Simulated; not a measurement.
```
CELL_PARAMETERS angstrom
3.71769 0.00000 0.00000
-1.85885 3.21962 0.00000
0.00000 0.00000 23.66636
ATOMIC_POSITIONS crystal
Si 0.00000 0.00000 0.69457
Si 0.33333 0.66667 0.65844
Si 0.00000 0.00000 0.58419
Si 0.33333 0.66667 0.54291
Si 0.00000 0.00000 0.45709
Si 0.33333 0.66667 0.41581
Si 0.00000 0.00000 0.34156
Si 0.33333 0.66667 0.30543
```

Level of theory: DFT LDA, scalar-relativistic, plane waves, PAW.

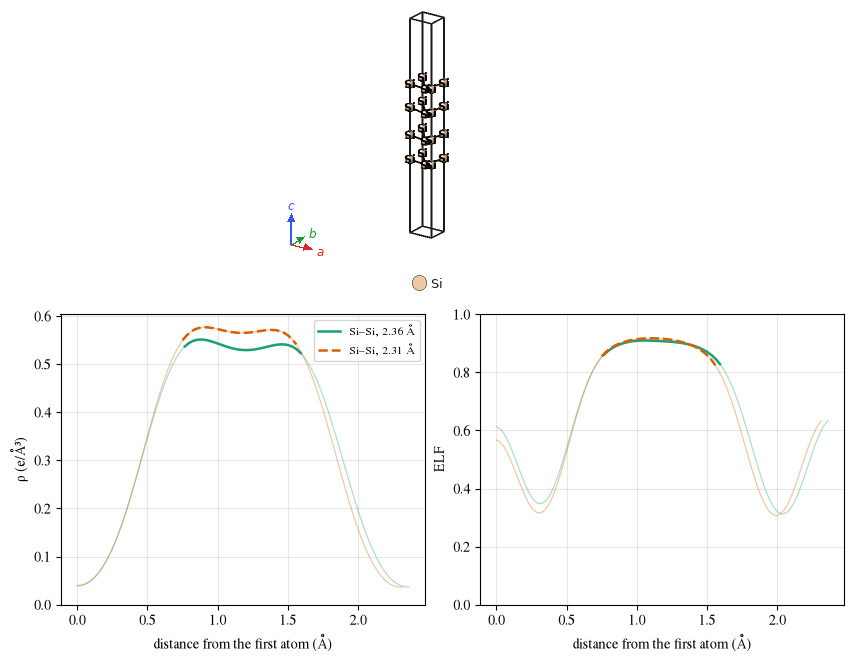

Si (slab). Valence pseudo-density and electron localisation function along straight lines between neighbouring atoms. Thin, pale parts lie inside the atomic spheres. The structure is drawn too.

Core electrons are frozen (PAW), and the valence fields are smoothed inside the atomic spheres.

### Compare the contacts.

Si–Si (2.36 Å): the density is about 0.53 e/Å³ at the midpoint; the ELF peaks at about 0.90 between the atoms.
Si–Si (2.31 Å): ρ is about 0.56 e/Å³ halfway; the ELF peaks at about 0.90 between the atoms.

Cost: the LDA relaxation behind this (8 atoms in its input) took 11 s of wall time on 8 threads of Arm Neoverse V1, with a peak memory of 0.64 GiB. The host was shared, so the time is rough. The program was a development build.
